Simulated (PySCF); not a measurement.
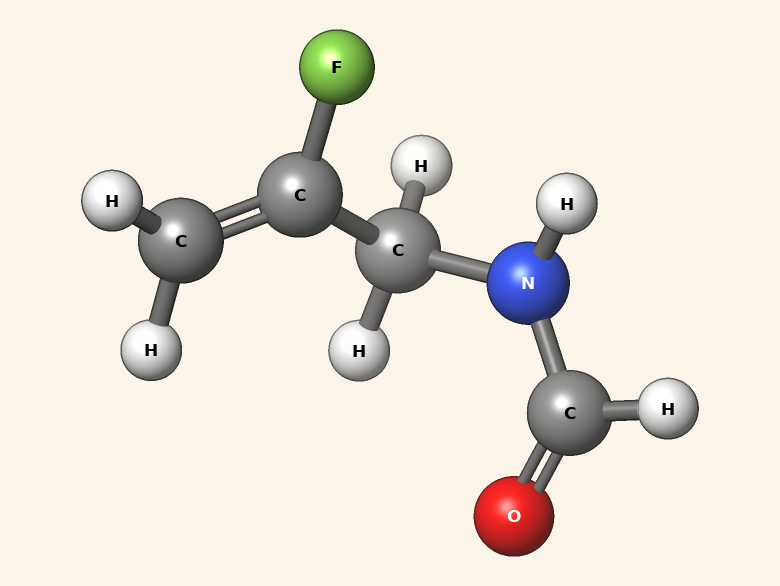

Ball-and-stick drawing of a structure. Multiple sticks mark multiple bonds (one Kekulé form).

Geometry: a frame of a GFN2-xTB molecular-dynamics simulation, not a minimum.

Give the formula.

Answer. C₄H₆FNO, 13 atoms: 4 carbon, 6 hydrogen, 1 fluorine, 1 nitrogen and 1 oxygen.

Describe its rings.

Answer. It has no ring.

How many bonds of each kind are drawn?

Answer. 5 C–H, 2 C–C, 2 C–N, 1 C–F, 1 C–O, 1 N–H.

Name functional groups in it.

Answer. Among them: amide, alkene, C–F bond.

What is its SMILES?

Answer. C=C(F)CNC=O

Cost: the PBE0/pcSseg-1 NMR shielding run behind this (13 atoms in its input) took 42 s of wall time on one thread (processor not recorded).
